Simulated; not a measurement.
# Bands of 1T-BiTeI bilayer, like faces together along high-symmetry lines

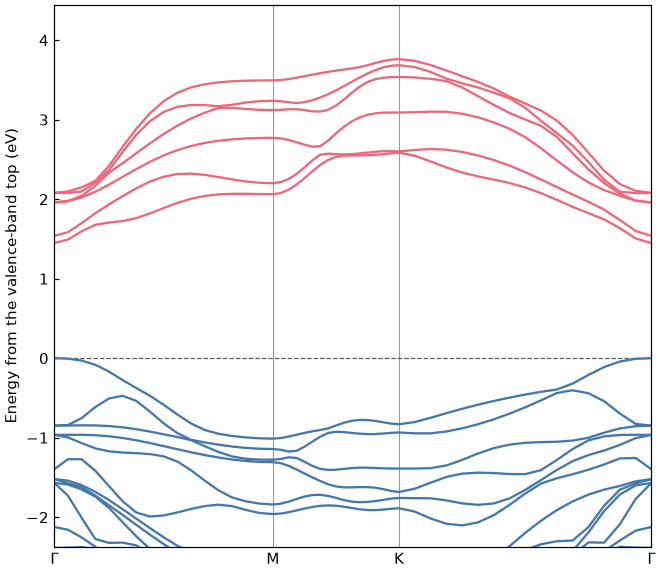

1T-BiTeI bilayer, like faces together, with a = 4.375 Å in the plane. These bands were computed with r²SCAN (a plane-wave cutoff of 500 eV and 12 × 12 × 1 k-points). Zero is the top of the valence band.

Both band edges lie at Γ on this path. The smallest gap on the path, 1.45 eV, is a vertical one to within 0.01 eV. Spin–orbit coupling is left out.

Measured cost: 43 s on 8 threads of Arm Neoverse V2, shared host (SCF, bands and DOS, r2SCAN-D4, BiTeI, 6 atoms, k-mesh 12×12×1, cutoff 500 eV).
